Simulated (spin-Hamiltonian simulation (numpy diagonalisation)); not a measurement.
# Fe³⁺: a simulated EPR spectrum

A spin Hamiltonian for Fe³⁺, solved numerically at 9.6 GHz and averaged over a powder, gives this EPR spectrum. It is a simulation with set parameters, not a fit to a sample.

Parameters: spin S = 5/2; g = 2.0143, 2.0126 and 2.0117 along x, y and z; D = 27500 MHz; A(⁵⁷Fe) = −22.8 MHz for the 2.1 % of Fe atoms that are ⁵⁷Fe; one neighbouring P atom with an isotropic coupling of 12.9 MHz and a dipolar one of 0.220 MHz to ³¹P; line width 10 mT from peak to peak.

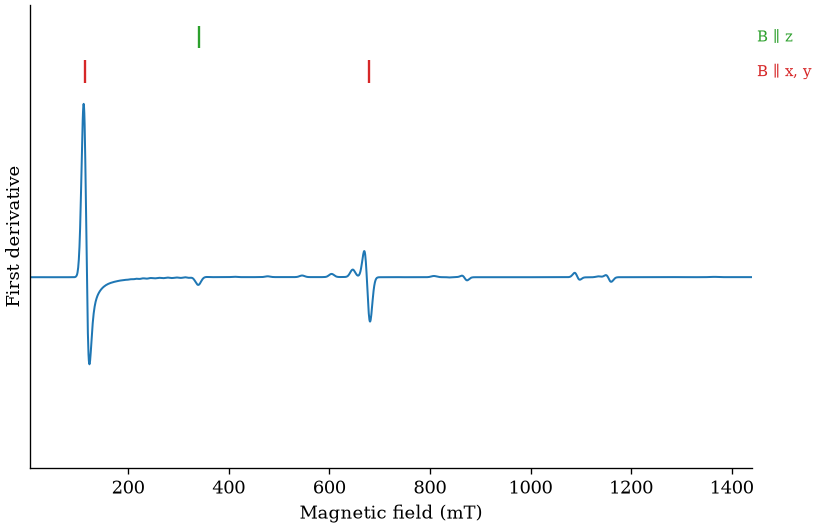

The marks above the curve show where single crystallites absorb with the field along the named axis, hyperfine splitting left out. |D| is larger than the microwave quantum (27.5 GHz against 9.6 GHz), so many lines appear far from the 341 mT that g alone would give: the marked ones lie between 114 and 679 mT. Peaks without a mark come from field directions between the axes. The first ones correspond to effective g values of 6.00 for a field along x or y and 2.01 for a field along z. The ³¹P neighbour couples by only 0.46 mT a step, under the line width of 10 mT, so it broadens the lines without splitting them.
